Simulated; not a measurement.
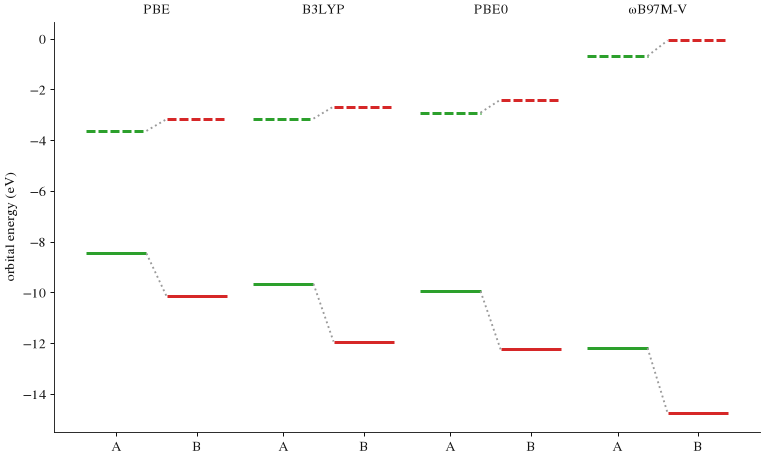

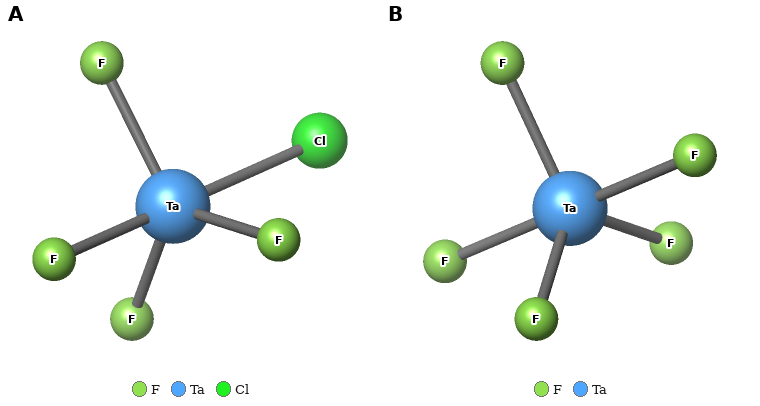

One change: A, TaClF₄ (SMILES [F][Ta]([F])([F])([F])[Cl]), becomes B, TaF₅ (SMILES [F][Ta]([F])([F])([F])[F]). Cl on Ta is replaced by F. HOMO (solid) and LUMO (dashed) computed in def2-TZVPP at PBE0-D4/def2-TZVP geometries, both minima by their frequencies, gas phase.

Question: What does the change do to HOMO and LUMO?

Answer: PBE: the HOMO falls by 1.68 eV, the LUMO rises by 0.46 eV, and the separation goes from 4.83 to 6.97 eV. B3LYP: the HOMO falls by 2.27 eV, the LUMO rises by 0.48 eV, and the separation goes from 6.52 to 9.26 eV. PBE0: the HOMO falls by 2.29 eV, the LUMO rises by 0.51 eV, and the separation goes from 7.04 to 9.85 eV. ωB97M-V: the HOMO falls by 2.56 eV, the LUMO rises by 0.61 eV, and the separation goes from 11.52 to 14.69 eV.

Question: Do the functionals agree on the effect?

Answer: They agree on the direction for both levels; the HOMO shift lies between −2.56 and −1.68 eV and the LUMO shift between 0.46 and 0.61 eV, while the separations themselves differ by up to 7.7 eV between functionals.

Known limits of this run: core potentials past krypton; spin-orbit coupling is left out, and with Ta it can shift these values.
